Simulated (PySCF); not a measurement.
Spin–spin coupling calculation, with input and output: C2H10OSi2

The run: spin–spin coupling calculation of C2H10OSi2, SMILES C[SiH](C)[SiH2]O. Method and program: HF/aug-cc-pVDZ indirect spin-spin coupling, non-relativistic, IEF-PCM dichloromethane (PySCF 2.14.0).

The geometry comes from this level: GFN2-xTB. It belongs to a series of runs on one base structure; here: solvent dichloromethane; HF/aug-cc-pVDZ.

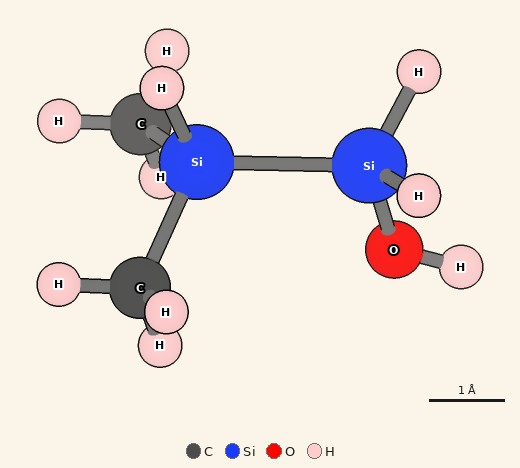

The input geometry (ball-and-stick view, seen at a tilt).

### The input
```
{"job": {"kind": "j", "xc": "HF", "basis": "aug-cc-pVDZ", "solvent": "dichloromethane"}, "charge": 0, "multiplicity": 1}
C      1.429064    -1.008833    -0.928278
Si     0.186470     0.403918    -0.615593
C      0.974967     1.593925     0.649929
Si    -1.879921    -0.366398     0.063768
O     -1.551242    -1.150208     1.458820
H      1.057449    -1.698997    -1.680158
H      2.388259    -0.633053    -1.274055
H      1.607314    -1.579489    -0.020944
H      0.053070     1.151004    -1.886817
H      1.135779     1.097840     1.603463
H      0.334837     2.452601     0.832071
H      1.936188     1.967902     0.307136
H     -2.551965    -1.307968    -0.846662
H     -2.894443     0.663549     0.341782
H     -2.230241    -1.577803     1.973625
```

The first line tells a small driver script what to run in PySCF; the rest is the geometry in Å.

Launch command:
```bash
OMP_NUM_THREADS=1 python <driver script> task.json out
```

### Output
```
final grid: 111200 points
cycle   1  E = -734.2776545148  dE =  3.014e-01  |g| = 5.353e-01  |ddm| = 7.244e+00
cycle   2  E = -734.3424090057  dE = -6.475e-02  |g| = 2.864e-01  |ddm| = 1.695e+00
cycle   3  E = -734.3585597246  dE = -1.615e-02  |g| = 6.340e-02  |ddm| = 4.925e-01
cycle   4  E = -734.3600105787  dE = -1.451e-03  |g| = 7.633e-03  |ddm| = 2.671e-01
cycle   5  E = -734.3600499665  dE = -3.939e-05  |g| = 1.860e-03  |ddm| = 4.975e-02
cycle   6  E = -734.3600529623  dE = -2.996e-06  |g| = 4.576e-04  |ddm| = 1.208e-02
cycle   7  E = -734.3600531237  dE = -1.614e-07  |g| = 1.268e-04  |ddm| = 3.015e-03
cycle   8  E = -734.3600531351  dE = -1.140e-08  |g| = 3.280e-05  |ddm| = 8.833e-04
cycle   9  E = -734.3600531357  dE = -5.784e-10  |g| = 9.526e-06  |ddm| = 1.606e-04
converged SCF energy = -734.3600531357

Indirect spin-spin couplings (Hz)
  i      j    bonds     total        FC       PSO       DSO        SD
  0 C    1 Si   1    -86.645   -86.133     1.082    -0.082    -1.511
  0 C    2 C    2      0.749     0.839    -0.078    -0.012         -
  0 C    3 Si   2     -1.634    -1.779     0.041     0.009     0.095
  0 C    4 O    3      0.795     0.806    -0.008    -0.003         -
  0 C    5 H    1    158.072   156.059     1.357     0.655         -
  0 C    6 H    1    162.501   160.571     1.280     0.650         -
  0 C    7 H    1    159.458   157.468     1.318     0.672         -
  0 C    8 H    2     -0.579    -0.397    -0.017    -0.166         -
  0 C    9 H    3      0.320     0.320     0.011    -0.011         -
  0 C   10 H    3      6.002     6.220     0.163    -0.381         -
  0 C   11 H    3      0.614     0.605     0.007     0.002         -
  0 C   12 H    3     -1.100    -1.060     0.010    -0.050         -
  0 C   13 H    3      4.110     4.387     0.070    -0.346         -
  0 C   14 H    4     -0.513    -0.405     0.209    -0.317         -
  1 Si   2 C    1    -86.569   -86.056     1.082    -0.082    -1.513
  1 Si   3 Si   1    149.174   146.664    -0.400     0.051     2.859
  1 Si   4 O    2      8.596     8.577    -0.015     0.001     0.033
  1 Si   5 H    2     15.104    15.079     0.112     0.089    -0.176
  1 Si   6 H    2     14.959    14.802     0.151     0.103    -0.097
  1 Si   7 H    2     14.719    14.738     0.073     0.079    -0.171
  1 Si   8 H    1   -170.109  -170.680     0.566    -0.328     0.333
  1 Si   9 H    2     14.735    14.754     0.073     0.079    -0.171
  1 Si  10 H    2     15.113    15.088     0.113     0.089    -0.175
  1 Si  11 H    2     14.971    14.814     0.151     0.103    -0.097
  1 Si  12 H    2     -9.994   -10.050     0.020     0.140    -0.104
  1 Si  13 H    2     -9.970   -10.026     0.020     0.140    -0.104
  1 Si  14 H    3     -8.145    -8.288    -0.261     0.409    -0.006
  2 C    3 Si   2     -1.625    -1.770     0.040     0.009     0.096
  2 C    4 O    3      0.797     0.809    -0.007    -0.004         -
  2 C    5 H    3      6.011     6.229     0.163    -0.381         -
  2 C    6 H    3      0.603     0.595     0.008     0.000         -
  2 C    7 H    3      0.331     0.331     0.010    -0.010         -
  2 C    8 H    2     -0.582    -0.399    -0.017    -0.166         -
  2 C    9 H    1    159.551   157.563     1.317     0.672         -
  2 C   10 H    1    158.160   156.149     1.356     0.655         -
  2 C   11 H    1    162.591   160.663     1.279     0.649         -
  2 C   12 H    3      4.102     4.378     0.070    -0.346         -
  2 C   13 H    3     -1.099    -1.059     0.010    -0.050         -
  2 C   14 H    4     -0.515    -0.407     0.209    -0.316         -
  3 Si   4 O    1      4.581     8.051    -3.898     0.042     0.386
  3 Si   5 H    3     -0.322    -0.379     0.020    -0.009     0.046
  3 Si   6 H    3     -8.106    -8.159    -0.146     0.234    -0.035
  3 Si   7 H    3      0.071     0.021    -0.015     0.020     0.045
  3 Si   8 H    2    -11.635   -11.586    -0.003     0.082    -0.128
  3 Si   9 H    3      0.056     0.007    -0.015     0.020     0.045
  3 Si  10 H    3     -0.307    -0.365     0.020    -0.009     0.046
  3 Si  11 H    3     -8.092    -8.145    -0.146     0.234    -0.035
  3 Si  12 H    1   -178.038  -179.034     1.091    -0.321     0.226
  3 Si  13 H    1   -177.943  -178.940     1.091    -0.321     0.227
  3 Si  14 H    2     10.240     9.677     0.100     0.618    -0.154
  4 O    5 H    4     -0.177    -0.161    -0.042     0.026         -
  4 O    6 H    4      0.397     0.371    -0.090     0.115         -
  4 O    8 H    3     -6.079    -6.250    -0.046     0.218         -
  4 O   10 H    4     -0.177    -0.161    -0.042     0.026         -
  4 O   11 H    4      0.398     0.373    -0.090     0.115         -
  4 O   12 H    2     -4.950    -5.090    -0.048     0.189         -
  4 O   13 H    2     -4.944    -5.084    -0.048     0.189         -
  4 O   14 H    1   -132.669  -120.829   -11.374    -0.466         -
  5 H    6 H    2    -23.848   -23.743     2.377    -2.482         -
  5 H    7 H    2    -24.288   -24.230     2.342    -2.400         -
  5 H    8 H    3      0.808     0.931     0.214    -0.338         -
  5 H    9 H    4     -1.000    -0.510     0.776    -1.265         -
  5 H   10 H    4      0.622     1.351     0.887    -1.615         -
  5 H   11 H    4     -0.915    -0.454     0.764    -1.225         -
  5 H   12 H    4      0.219    -0.028    -0.281     0.528         -
  5 H   13 H    4     -1.149    -0.301     0.348    -1.196         -
  5 H   14 H    5     -0.279     0.091     0.737    -1.108         -
  6 H    7 H    2    -23.692   -23.597     2.338    -2.433         -
  6 H    8 H    3      1.676     1.766     0.177    -0.266         -
  6 H    9 H    4     -0.199    -0.131     0.282    -0.350         -
  6 H   10 H    4     -0.916    -0.455     0.763    -1.224         -
  6 H   11 H    4      0.198    -0.144    -0.501     0.842         -
  6 H   12 H    4     -0.994    -0.561     0.550    -0.983         -
  6 H   13 H    4      1.067     1.844     0.544    -1.321         -
  6 H   14 H    5     -0.546    -0.056     0.949    -1.439         -
  7 H    8 H    3      7.889     9.130     0.987    -2.228         -
  7 H    9 H    4      0.185    -0.140    -0.456     0.780         -
  7 H   10 H    4     -0.995    -0.506     0.777    -1.266         -
  7 H   11 H    4     -0.197    -0.133     0.275    -0.339         -
  7 H   13 H    4     -1.376    -0.521     0.404    -1.259         -
  7 H   14 H    5     -0.232    -0.029     0.669    -0.871         -
  8 H    9 H    3      7.882     9.123     0.986    -2.227         -
  8 H   10 H    3      0.829     0.949     0.212    -0.332         -
  8 H   11 H    3      1.646     1.739     0.179    -0.272         -
  8 H   12 H    3     -1.924    -1.599     0.098    -0.423         -
  8 H   13 H    3     -1.932    -1.611     0.097    -0.418         -
  8 H   14 H    4      1.679     2.704     0.910    -1.935         -
  9 H   10 H    2    -24.279   -24.221     2.341    -2.399         -
  9 H   11 H    2    -23.683   -23.588     2.337    -2.432         -
  9 H   12 H    4     -1.376    -0.521     0.403    -1.259         -
  9 H   14 H    5     -0.230    -0.029     0.668    -0.869         -
 10 H   11 H    2    -23.831   -23.725     2.377    -2.483         -
 10 H   12 H    4     -1.152    -0.303     0.349    -1.198         -
 10 H   13 H    4      0.220    -0.028    -0.281     0.528         -
 10 H   14 H    5     -0.278     0.091     0.737    -1.107         -
 11 H   12 H    4      1.068     1.845     0.544    -1.322         -
 11 H   13 H    4     -0.995    -0.562     0.550    -0.983         -
 11 H   14 H    5     -0.546    -0.057     0.949    -1.439         -
 12 H   13 H    2      0.002     1.096     0.370    -1.464         -
 12 H   14 H    3     -1.214    -0.778     0.674    -1.109         -
 13 H   14 H    3     -1.203    -0.768     0.672    -1.107         -
```

### Results in brief

- outcome: converged
- total energy: −734.360053 hartree
- HOMO: −10.58 eV
- LUMO: 1.01 eV
- dipole moment: 0.90 D
- hardware: 1 CPU thread, shared host
- wall time: 26 s
- peak memory: 0.89 GiB

### Notes

Settings chosen away from the usual ones: solvent dichloromethane; HF/aug-cc-pVDZ.

Hardware: one thread of Intel Xeon Platinum 8175M. The machine was shared with other jobs.
